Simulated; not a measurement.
# Screened interactions in Rb2WCl6 (started from the K2PtCl6 type) (Fm-3m)

Wanted: the parameters of a Hubbard-Kanamori model for Rb2WCl6 (started from the K2PtCl6 type) (Fm-3m).

Calculated with an electronic-structure code; non-magnetic LDA, then constrained RPA, plane waves, PAW.

The structure was built from a prototype and need not be the compound's stable phase.

**1. Starting point**

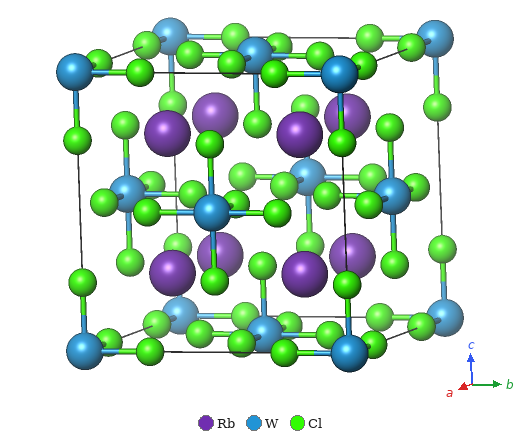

The starting structure, seen slightly off an axis (rubidium purple, tungsten blue, chlorine green). This picture shows the conventional cell, with its axes. Some periodic images of atoms are drawn too.

The structure was relaxed with LDA. The structure type comes from a generator and need not be one that this composition takes. The structure was generated from a model, not taken from a measurement. The runs that relaxed it are not among those shown. The program's search for lower electronic states was switched off, so nothing shows that the state found is the lowest. Spin-orbit coupling is left out unless a step names it. The default PAW set here is soft_2. Its files were made with PBE.

**2. LDA bands and orbital weights**

This step: DFT, LDA, plane waves, PAW.

File input.yaml:

```yaml
crystal:
  lattice:
    - [4.76752487, 4.76752487, 0.0]
    - [0.0, 4.76752487, 4.76752487]
    - [4.76752487, 0.0, 4.76752487]
  atoms:
    - { symbol: Rb, position: [0.25, 0.25, 0.25] }
    - { symbol: Rb, position: [0.75, 0.75, 0.75] }
    - { symbol: W, position: [0.0, 0.0, 0.0] }
    - { symbol: Cl, position: [0.2456832692, 0.2456832692, 0.7543167308] }
    - { symbol: Cl, position: [0.7543167308, 0.7543167308, 0.2456832692] }
    - { symbol: Cl, position: [0.2456832692, 0.7543167308, 0.2456832692] }
    - { symbol: Cl, position: [0.7543167308, 0.2456832692, 0.7543167308] }
    - { symbol: Cl, position: [0.7543167308, 0.2456832692, 0.2456832692] }
    - { symbol: Cl, position: [0.2456832692, 0.7543167308, 0.7543167308] }
kpoints:
  mp_grid: { grid: [4, 4, 4] }
  band_path:
    path:
      - [[0.0, 0.0, 0.0], [0.5, 0.0, 0.5], [0.625, 0.25, 0.625]]
      - [[0.375, 0.375, 0.75], [0.0, 0.0, 0.0], [0.5, 0.5, 0.5], [0.5, 0.25, 0.75], [0.5, 0.0, 0.5]]
    npoints: 10
hamiltonian:
  xc: lda
scf:
  occupations: { method: gaussian, width: 0.08 }
  n_extra_bands: 19
  max_iter: 150
  lower_state_search: "off"
output:
  eigenvalues: true
  forces: true
  stress: true
  fatbands: true
  write_density: true
  write_potential: true
  elf: true
  volumetric_format: npy
```

Launch:

```sh
$ dft run input.yaml --threads 4 --pin off --max-ram 14745MiB --backend cpu --events-out ev --progress --plain --runs-dir out
```

Numbers of over 12 decimals in the logs are rounded to 6 here.

Log:

```text
scf.n_extra_bands = 19 over 37 filled bands (N_el = 74.0): the run solves 56 bands
Engine: dft, aarch64-unknown-linux-gnu
Pseudopotentials: kind: paw
Pseudopotential: Rb, paw, valence charge 9, recommended cutoff 420 eV (normal), Rb.paw
Pseudopotential: W, paw, valence charge 14, recommended cutoff 420 eV (normal), W.paw
Pseudopotential: Cl, paw, valence charge 7, recommended cutoff 420 eV (normal), Cl.paw
Functional definition: SPW92
  exchange = slater_x
  correlation = pw_c
Crystal: 9 atoms, lattice volume = 216.725 Å³
Basis set: ecut = 420 eV, 4279 PW (Γ)
Bands: 56, of which v1, the nominal top of the filled ones, is band 37 counted from 1 (36 counted from 0)
Symmetry: 48 space group operations
Space group: Fm-3m (ITA 225), of the structure as read, at distance tolerance 6.0e-5 Å
k-points: 8 of 64
Non-local potential: Rb, projectors of the file, l = 0: 3, l = 1: 2, l = 2: 2
Non-local potential: W, projectors of the file, l = 0: 3, l = 1: 2, l = 2: 2, l = 3: 1
Non-local potential: Cl, projectors of the file, l = 0: 2, l = 1: 2, l = 2: 2
PAW form: soft (Blöchl's): semilocal exchange-correlation on the pseudo side does not see the compensation charge
PAW frozen core: Rb, regenerated for the run's functional, and the local potential with it (the file was generated under x = pbe(κ = 0.804, μ = 0.219515), c = pbe(β = 0.066725))
PAW frozen core: W, regenerated for the run's functional, and the local potential with it (the file was generated under x = pbe(κ = 0.804, μ = 0.219515), c = pbe(β = 0.066725))
PAW frozen core: Cl, regenerated for the run's functional, and the local potential with it (the file was generated under x = pbe(κ = 0.804, μ = 0.219515), c = pbe(β = 0.066725))
PAW one-centre angular grid: Rb, 110 points (default); XC on 64 Gauss nodes
PAW one-centre angular grid: W, 590 points (default); XC on 64 Gauss nodes
PAW one-centre angular grid: Cl, 110 points (default); XC on 64 Gauss nodes
Initial density: superposition of atomic densities (neutral atoms: chi_scale 0, normalization atom), corrected by the library's trained network
Initial wavefunctions: pseudopotential atomic-orbital guess
Functional: x = slater, c = lda
SCF iter   1: F=—  HF=-22748.179096 eV  |F-HF|=—  |Δ(HF+E_count)|=         —  Δρ=7.17e-3  dr2=1.32e-1  ethr=1.77e-3  ⟨swp⟩=6.5  Hψ=2102  notcnv=0  defer=57
preconditioner: auto → LDOS  [insulator: Δε(μ)=0.105 eV  Ē_g=13.140 eV  σ=0.080 eV  W_gap=0.65  n_scr=50 (ndim 8)  ℏωp=19.9 eV  f_vac=0.015  D(μ)=7.27/eV (n_scr^D=58)  ε∞_Penn≈3.3  β→1.0]
SCF iter   2: F=—  HF=-22748.150203 eV  |F-HF|=—  |Δ(HF+E_count)|=   2.89e-2  Δρ=2.66e-3  dr2=2.40e-2  ethr=1.79e-4  ⟨swp⟩=2.0  Hψ=647  notcnv=0  defer=84
preconditioner: auto → Resta (q_TF=auto, 2.281 Å⁻¹)  ε∞=3.3  [insulator: Δε(μ)=0.104 eV  Ē_g=13.200 eV  σ=0.080 eV  W_gap=0.64  n_scr=50 (ndim 8)  ℏωp=19.9 eV  f_vac=0.010  D(μ)=7.57/eV (n_scr^D=58)  ε∞_Penn≈3.3  β→0.5]
SCF iter   3: F=—  HF=-22748.147224 eV  |F-HF|=—  |Δ(HF+E_count)|=   2.98e-3  Δρ=1.43e-3  dr2=1.19e-2  ethr=3.24e-5  ⟨swp⟩=2.0  Hψ=532  notcnv=0  defer=84
SCF iter   4: F=—  HF=-22748.145069 eV  |F-HF|=—  |Δ(HF+E_count)|=   2.16e-3  Δρ=4.32e-4  dr2=2.24e-4  ethr=1.61e-5  ⟨swp⟩=2.0  Hψ=489  notcnv=0  defer=84
SCF iter   5: F=—  HF=-22748.145067 eV  |F-HF|=—  |Δ(HF+E_count)|=   2.11e-6  Δρ=4.39e-5  dr2=2.41e-6  ethr=3.03e-7  ⟨swp⟩=2.6  Hψ=621  notcnv=0  defer=80
SCF iter   6: F=—  HF=-22748.144885 eV  |F-HF|=—  |Δ(HF+E_count)|=   1.82e-4  Δρ=8.43e-6  dr2=1.62e-7  ethr=3.26e-9  ⟨swp⟩=2.0  Hψ=574  notcnv=0  defer=78
SCF iter   7: F=-22748.144885 eV  HF=-22748.144885 eV  |F-HF|=6.15e-10  |Δ(HF+E_count)|=   1.48e-8  Δρ=1.98e-6  dr2=1.22e-8  ethr=1.35e-10  ⟨swp⟩=19.6  Hψ=3706  notcnv=0
SCF 1 converged in 7 iterations: F = -22748.144885 eV  dr2 = 1.22e-8
  greatest PAW one-centre occupation: 1.000 electrons in one spin orbital (limit 2), on the W atom at site 2 (counted from 0), in its partial waves of l = 0
NSCF: frozen V_eff on 62 k-points
SCF converged after 7 iterations
Free energy (F): -22748.144885 eV
Harris-Foulkes:  -22748.144885 eV  (|F-HF|=6.15e-10)
Internal energy: -22748.120794 eV  (E = F + TS)
E sigma→0 (E₀):  -22748.132839 eV
Entropy (-TS):   -0.024091 eV (-2.677 meV/atom)
Fermi energy:    6.605164 eV
--- Per-component energies (eV) ---
  E_band       = -488.108150
  E_kinetic    = 1806.747322
  E_local      = -3957.346196  (includes V_loc(G=0)·N_el)
  E_nonlocal   = 543.080421
  E_hartree    = 1279.732707
  E_xc         = -1159.203148
  E_vxc        = -1241.116551  (∫ρ·V_xc dr)
  E_paw        = -17108.108483  (= ΣΔE_a)
  E_vpaw       = -198.942085  (= ΣTr[D̂ρ^β])
  E_aug_tail   = 0.000518  (compensation charges beyond the density's cutoff)
  E_ewald      = -4154.992556
  E_core_change = 1.968622  (= ΣΔE_core)
  E_smearing   = -0.024091  (= −TS)
  E_closure    = -0.000000  (closes the sum)
  Σ components = -22748.144885   (vs F -22748.144885, Δ=0.00e0)
--- Forces (eV/Å), atoms counted from 1 ---
  atom   1  Rb     0.00000000     0.00000000    -0.00000000
  atom   2  Rb     0.00000000    -0.00000000     0.00000000
  atom   3  W     -0.00000000     0.00000000     0.00000000
  atom   4  Cl    -0.00000000    -0.00044220     0.00000000
  atom   5  Cl     0.00000000     0.00044220    -0.00000000
  atom   6  Cl    -0.00044220     0.00000000    -0.00000000
  atom   7  Cl     0.00044220    -0.00000000    -0.00000000
  atom   8  Cl    -0.00000000     0.00000000    -0.00044220
  atom   9  Cl    -0.00000000    -0.00000000     0.00044220
  max |Σ_I F_I| component: 9.27e-18 eV/Å
--- Stress (GPa, compression-positive) ---
        0.023816      -0.000000       0.000000
        0.000000       0.023816      -0.000000
        0.000000       0.000000       0.023816
  P = ⅓ Tr σ = 0.0238 GPa (0.238 kbar)
--- Band table (eV; the first three rows and the last of 8) ---
  k-point 0: bands = [... 33 lower, 4.0007, 4.0007, 4.0007, 6.3474, 6.3474, 6.3474, 9.7936, 10.2370, ... 15 higher]
  k-point 1: bands = [... 33 lower, 3.7378, 3.7378, 3.8460, 6.4698, 6.5532, 6.5532, 10.0679, 10.0679, ... 15 higher]
  k-point 2: bands = [... 33 lower, 3.5894, 3.6207, 3.6207, 6.5539, 6.7123, 6.7123, 9.9020, 9.9020, ... 15 higher]
  k-point 7: bands = [... 33 lower, 3.2110, 3.5719, 3.5719, 6.7015, 6.7015, 7.0900, 9.2402, 10.0093, ... 15 higher]
```

Run time: 13 s. Hardware: 4 threads of Arm Neoverse V1, shared host; peak memory 0.76 GiB; 49 s of CPU time.

The column dr2 measures how far the density is from self-consistency, as an energy; F and HF (Harris–Foulkes) agree once it is small.

Numbers from this step:

| Quantity | Value |
| --- | --- |
| pressure | 0.02382 GPa |

Electronic bands along the path, in eV, zero at the Fermi level:

| point | band 34 | band 35 | band 36 | band 37 | band 38 | band 39 | band 40 | band 41 |
| --- | --- | --- | --- | --- | --- | --- | --- | --- |
| Γ | -2.60 | -2.60 | -2.60 | -0.26 | -0.26 | -0.26 | 3.19 | 3.63 |
| X | -3.19 | -3.19 | -2.64 | -0.32 | 0.49 | 0.49 | 2.28 | 3.76 |
| U | -3.39 | -3.15 | -2.82 | -0.12 | 0.35 | 0.40 | 2.58 | 3.51 |
| jump to K | -3.39 | -3.15 | -2.82 | -0.12 | 0.35 | 0.40 | 2.58 | 3.51 |
| Γ | -2.60 | -2.60 | -2.60 | -0.26 | -0.26 | -0.26 | 3.19 | 3.63 |
| L | -3.02 | -2.98 | -2.98 | -0.05 | 0.11 | 0.11 | 3.30 | 3.30 |
| W | -3.39 | -3.03 | -3.03 | 0.10 | 0.10 | 0.48 | 2.64 | 3.40 |
| X | -3.19 | -3.19 | -2.64 | -0.32 | 0.49 | 0.49 | 2.28 | 3.76 |

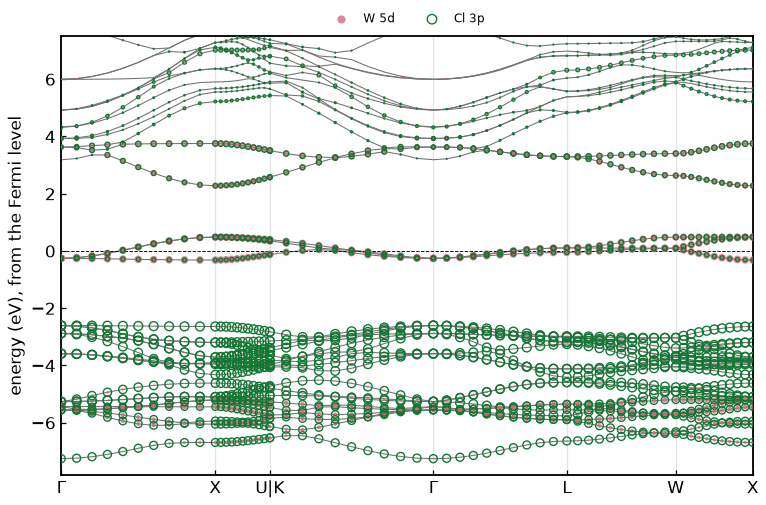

Electronic bands along the path; dots are coloured as in the legend, and their area grows with the weight.

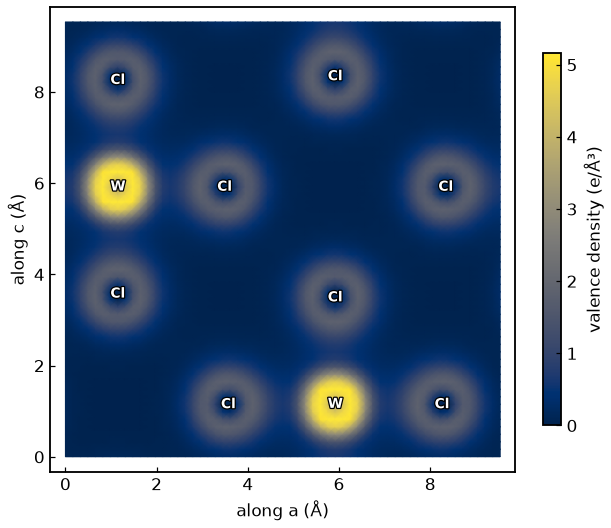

Valence density in the ac plane of the conventional cell at fractional y = 0.000, with atoms of W and Cl within 0.2 Å of it. It is the smooth field of the valence electrons, not physical close to the nuclei. The map starts off the cell's origin, so that atoms lie inside it.

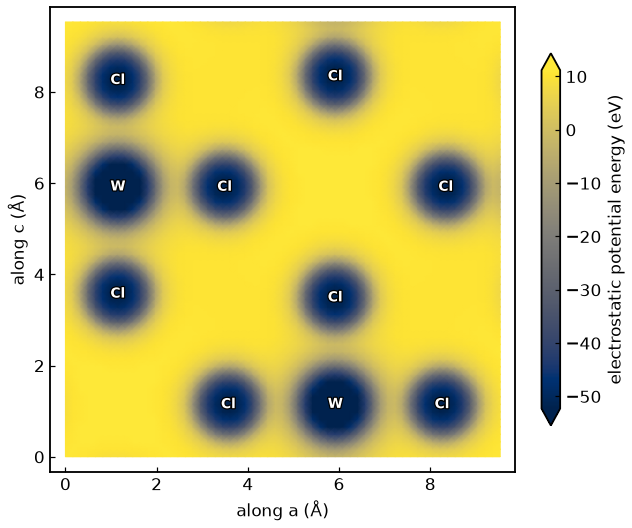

Electrostatic potential energy in the ac plane of the conventional cell at fractional y = 0.000, with atoms of W and Cl within 0.2 Å of it. With pseudopotentials it is smooth inside the atoms' cores, unlike the true potential. The map starts off the cell's origin, so that atoms lie inside it.

**3. Constrained RPA: W t2g, bands v1 to c2, 2×2×2 mesh, medium accuracy**

Constrained RPA screens the interaction with every transition except those inside the target bands, which a later many-body model would treat itself.

This step: constrained RPA on LDA, plane waves, PAW.

input.yaml, the sections that differ from step 2:

```yaml
kpoints:
  mp_grid: { grid: [4, 4, 4] }
output:
  crpa:
    kmesh: [2, 2, 2]
    target_bands: [v1, c2]
    projections: [{ species: W, l: d, shell: 5, orbitals: [dxz, dyz, dxy] }]
  local_orbitals:
    kmesh: [4, 4, 4]
    orbitals: [{ species: W, l: d, shell: 5, orbitals: [dxz, dyz, dxy] }]
    window: { bands: [v1, c2] }
    seedname: lo
# crystal, hamiltonian, scf: as in step 2
```

Log:

```text
[...]
Crystal: 9 atoms, lattice volume = 216.725 Å³
Basis set: ecut = 420 eV, 4279 PW (Γ)
Bands: 56, of which v1, the nominal top of the filled ones, is band 37 counted from 1 (36 counted from 0)
Symmetry: 48 space group operations
[...]
k-points: 8 of 64
[...]
SCF iter   1: F=—  HF=-22748.178916 eV  |F-HF|=—  |Δ(HF+E_count)|=         —  Δρ=7.17e-3  dr2=1.32e-1  ethr=1.77e-3  ⟨swp⟩=6.5  Hψ=2102  notcnv=0  defer=57
[...]
SCF iter   7: F=-22748.144885 eV  HF=-22748.144885 eV  |F-HF|=2.29e-10  |Δ(HF+E_count)|=   1.47e-8  Δρ=1.97e-6  dr2=1.19e-8  ethr=1.35e-10  ⟨swp⟩=13.2  Hψ=2017  notcnv=0
SCF 1 converged in 7 iterations: F = -22748.144885 eV  dr2 = 1.19e-8
[...]
NSCF: frozen V_eff on 11 k-points
[...]
cRPA screening: q 1/8
cRPA screening: q 2/8
cRPA screening: q 6/8 (q-point 4)
SCF converged after 7 iterations
Free energy (F): -22748.144885 eV
[...]
Internal energy: -22748.120794 eV  (E = F + TS)
E sigma→0 (E₀):  -22748.132839 eV
Entropy (-TS):   -0.024091 eV (-2.677 meV/atom)
Fermi energy:    6.605164 eV
[...]
--- Band table (eV; the first three rows and the last of 8) ---
  k-point 0: bands = [... 33 lower, 4.0007, 4.0007, 4.0007, 6.3474, 6.3474, 6.3474, 9.7936, 10.2370, ... 15 higher]
  k-point 1: bands = [... 33 lower, 3.7378, 3.7378, 3.8460, 6.4698, 6.5532, 6.5532, 10.0679, 10.0679, ... 15 higher]
  k-point 2: bands = [... 33 lower, 3.5894, 3.6207, 3.6207, 6.5539, 6.7123, 6.7123, 9.9020, 9.9020, ... 15 higher]
  k-point 7: bands = [... 33 lower, 3.2110, 3.5719, 3.5719, 6.7015, 6.7015, 7.0900, 9.2402, 10.0093, ... 15 higher]
--- cRPA (band scheme, projected local orbitals): target bands 37..39 (1-based), 3 Wannier function(s), 2×2×2 mesh, 78 bands' worth read of 83 solved, ecut_chi 136.0 eV, v(q+G=0) probe_charge, pair densities all_electron ---
  bands read: the sum over 78 bands ends inside a degenerate multiplet in 1 slot, whose members it reads at an even weight; the widest, k=0: bands 77 to 79 (counted from 1) at 2/3 each
  χ-basis size per q: N_G = 749..790
  window electrons = 2.0000, filled by tetrahedron_uncorrected; constrained ε̄⁻¹(q = 0, 0) head = 0.274969; min gauge Gram eig = 0.6833
  Kanamori averages over each shell's own Wannier functions (sites counted from 0, functions from 1):
    Site 2, 5D, 3 of 5 d orbitals (Wannier functions 1, 2, 3; wannier90's mr 2, 3, 5):
      screened: U = 3.1548 eV, U' = 2.6008 eV, J = 0.2358 eV
      screened, to within: U = 5.3e-3 eV, U' = 5.3e-3 eV, J = 3.5e-4 eV
      bare: V = 9.9388 eV, V' = 9.1466 eV, J = 0.3363 eV
  Hermiticity witness max|P − P†| over intra, direct and exchange elements: 1.15e-14 eV (screened), 1.03e-26 eV (bare)
  Reality witness max|Im| over intra, direct and exchange elements: 2.85e-17 eV (screened), 8.54e-17 eV (bare)
```

It took 24 s on 4 threads; peak memory 0.95 GiB.

This step gave:

```yaml
u: 3.155 eV
u_prime_inter_orbital: 2.601 eV
j: 0.2358 eV
bare_v: 9.939 eV
bare_j: 0.3363 eV
stated_bound_on_u: 0.005273 eV
u_over_bare_v: 0.3174
electrons_in_the_window: 2.000
head_of_the_constrained_inverse_dielectric_matrix: 0.2750
least_eigenvalue_of_the_projection_s_overlap: 0.6833
target_functions: 3
bands_in_the_sums: 78
r_m_s_miss_of_the_model_bands: 0.001394 eV
width_of_the_target_bands: 0.8031 eV
weight_of_the_projected_orbitals_in_the_window: 0.7027
```

On the W t2g shell, screening brings the on-site interaction from 9.9 eV down to U = 3.15 eV.

Kanamori averages over each shell's functions. Crpa shells, by row:

| site | element | shell | orbitals | U (eV) | U' (eV) | J (eV) | bare V (eV) | bare V' (eV) | bare J (eV) | bound on U (eV) |
| --- | --- | --- | --- | --- | --- | --- | --- | --- | --- | --- |
| 3 | W | 5D | 3 | 3.155 | 2.601 | 0.2358 | 9.939 | 9.147 | 0.3363 | 0.005273 |

Density-density elements U_iijj, eV. U matrix, by row:

| orbital | W3 dxz | W3 dyz | W3 dxy |
| --- | --- | --- | --- |
| W3 dxz | 3.155 | 2.601 | 2.601 |
| W3 dyz | 2.601 | 3.155 | 2.601 |
| W3 dxy | 2.601 | 2.601 | 3.155 |

Exchange elements U_ijji, eV. J matrix, by row:

| orbital | W3 dxz | W3 dyz | W3 dxy |
| --- | --- | --- | --- |
| W3 dxz | - | 0.236 | 0.236 |
| W3 dyz | 0.236 | - | 0.236 |
| W3 dxy | 0.236 | 0.236 | - |

Projected local orbitals of the target window. The electronic bands at the labelled points (eV, zero at the Fermi level; # counts the bands kept):

| point | #1 | #2 | #3 |
| --- | --- | --- | --- |
| Γ | -0.26 | -0.26 | -0.26 |
| X | -0.32 | 0.49 | 0.49 |
| U | -0.12 | 0.36 | 0.40 |
| jump to K | -0.12 | 0.36 | 0.40 |
| Γ | -0.26 | -0.26 | -0.26 |
| L | -0.05 | 0.11 | 0.11 |
| W | 0.10 | 0.10 | 0.48 |
| X | -0.32 | 0.49 | 0.49 |

The same for Kohn-Sham, solved directly:

| point | #1 | #2 | #3 |
| --- | --- | --- | --- |
| Γ | -0.26 | -0.26 | -0.26 |
| X | -0.32 | 0.49 | 0.49 |
| U | -0.12 | 0.35 | 0.40 |
| K | -0.12 | 0.35 | 0.40 |
| Γ | -0.26 | -0.26 | -0.26 |
| L | -0.05 | 0.11 | 0.11 |
| W | 0.10 | 0.10 | 0.48 |
| X | -0.32 | 0.49 | 0.49 |

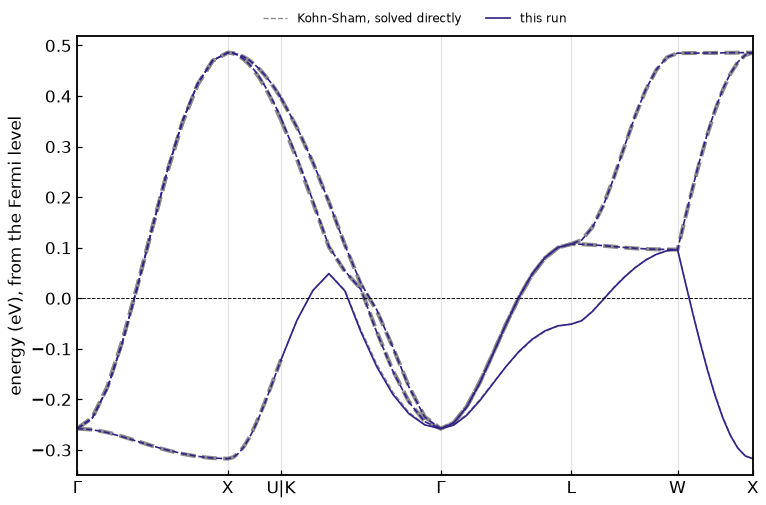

Electronic bands along the path; dashed: Kohn-Sham, solved directly.

Onsite levels, by row:

| orbital | level less Fermi level (eV) |
| --- | --- |
| W3 dxz | 0.0969 |
| W3 dyz | 0.0969 |
| W3 dxy | 0.0969 |

Largest distinct elements between sites. Hoppings, by row:

| from | to | cell | distance (Å) | t (eV) |
| --- | --- | --- | --- | --- |
| W3 dyz | W3 dyz | 0 -1 0 | 6.742 | -0.097 |
| W3 dyz | W3 dxy | -1 1 0 | 6.742 | -0.0122 |
| W3 dyz | W3 dyz | 1 -1 -1 | 9.535 | 0.0055 |
| W3 dxy | W3 dxy | -2 0 0 | 13.48 | -0.0053 |
| W3 dyz | W3 dyz | 1 0 0 | 6.742 | 0.0045 |
| W3 dxy | W3 dxz | 0 -1 2 | 11.68 | 5.00e-4 |
| W3 dxz | W3 dxy | 0 2 0 | 13.48 | 3.00e-4 |
| W3 dyz | W3 dyz | 1 -1 1 | 9.535 | 3.00e-4 |
| W3 dyz | W3 dyz | 1 -2 2 | 15.08 | 1.00e-4 |
| W3 dxz | W3 dxz | -2 2 2 | 19.07 | 0 |
| W3 dxy | W3 dxy | -1 -1 3 | 16.52 | 0 |
| W3 dyz | W3 dxz | -1 1 0 | 6.742 | 0 |

(Continued in part 2 of 2.)

[Paths, hosts, dates, memory and timing lines, banners, echoed tables and standing remarks are left out of the program output.]

[Logs are printed without paths, hosts, clocks, repeated set-up lines and the standing remarks that a program may print on its own settings, such as how far it seeks lower states.]

[Runs of the session that timed out or met a known fault of the program may be left out.]

[Hosts, paths, dates, database ids (printed as entryN), source tags and the programs' standing remarks are cut or masked in the printed files.]
